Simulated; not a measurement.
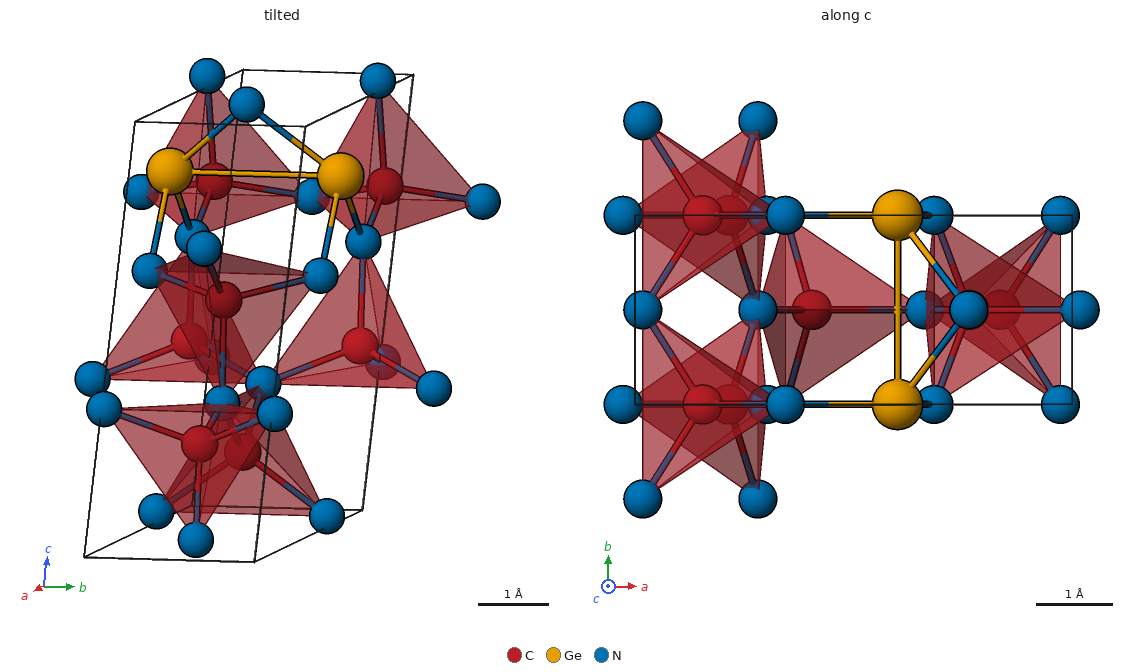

Shown here is a polyhedral view of the crystal, taken slightly off an axis and along the c axis. One conventional unit cell is outlined, and atoms on its boundary appear in each equivalent place. A few atoms beyond the faces are included.

GeC$_{5}$N$_{8}$, space group Pm (No. 6), a = 6.560 Å, b = 2.515 Å, c = 6.682 Å, α = 90.00°, β = 117.56°, γ = 90.00°. It goes back to a structure type filled with these elements by a generator (whether the compound takes this form wasn't checked). Earlier steps of the study, as a rule a relaxation of our own, may have changed the cell and positions, so they can lie some per cent off the listed ones. It went into a calculation with the program.

This one geometry was computed with an electronic-structure code (DFT, plane waves, PAW) at five levels of theory: PBE0, r2SCAN, HSE06, PBE with spin-orbit coupling and PBE. It was relaxed beforehand with r2SCAN.

> Which level gives the highest pressure at this volume, and what does that say about its equilibrium volume?

Highest: PBE with spin-orbit coupling (6.1 GPa) and PBE (6.2 GPa), which points to the largest equilibrium volume. Lowest, with the smallest volume: PBE0 (-5.4 GPa) and HSE06 (-5.3 GPa). Levels within 0.5 GPa of each other can't be told apart.

> How does the band gap change with the level of theory?

PBE with spin-orbit coupling: a gap of 2.56 eV, indirect; PBE: a gap of 2.56 eV, indirect; r2SCAN: a gap of 2.99 eV, indirect; HSE06: a gap of 3.99 eV, indirect; PBE0: a gap of 4.76 eV, indirect.

> Collect the results in a table.

| level | cutoff (eV) | k-mesh of the run's cell | gap (eV) | pressure (GPa) |
| --- | --- | --- | --- | --- |
| PBE0 | 420 | 4×6×4 | 4.76 | -5.4 |
| r2SCAN | 500 | 4×10×4 | 2.99 | 0.0 |
| HSE06 | 420 | 4×6×4 | 3.99 | -5.3 |
| PBE with spin-orbit coupling | 420 | 4×10×4 | 2.56 | 6.1 |
| PBE | 420 | 4×10×4 | 2.56 | 6.2 |

Gaps are taken on the k-mesh, the band path or extra points of each run.

Cost: 5 timed runs behind this (inputs of 14 atoms) took 2.6 to 74 s of wall time each (median 15 s), on one NVIDIA H100 GPU, with 2 threads of AMD EPYC 7R13 (Zen 3). For example: PBE band structure, 2.6 s; r2SCAN single point, 2.9 s; PBE0 single point, 70 s; HSE06 single point, 74 s. This isn't a like-for-like benchmark. The hosts were shared, and the program was a development build.
